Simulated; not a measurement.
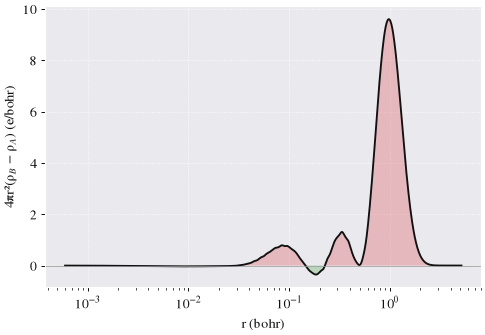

Two charge states of polonium were computed: Po¹⁰⁺ in [Xe] 4f14 5d6 (5d3/2: 4, 5d5/2: 2); Po¹⁷⁺ in [Kr] 4d10 4f14 5s2 5p5 (5p1/2: 2, 5p3/2: 3). Theory: Dirac Kohn-Sham, LB94 model potential, spin-unpolarised, spherical densities, finite nucleus (computed with the in-house radial solver).

The plot shows the radial density of run B less that of run A; on the logarithmic r axis, areas aren't charges.

Question: Assign A and B and describe the change of the density.

Answer: A is Po¹⁷⁺ in [Kr] 4d10 4f14 5s2 5p5 (5p1/2: 2, 5p3/2: 3); B is Po¹⁰⁺ in [Xe] 4f14 5d6 (5d3/2: 4, 5d5/2: 2). B holds 7.0 electrons more than A where the difference is positive (most at r = 0.97 bohr) and hardly less anywhere, a net change of +7.

Of two timed runs behind this, the shorter took 0.11 s of wall time and the longer 0.13 s, on one thread (processor not recorded).
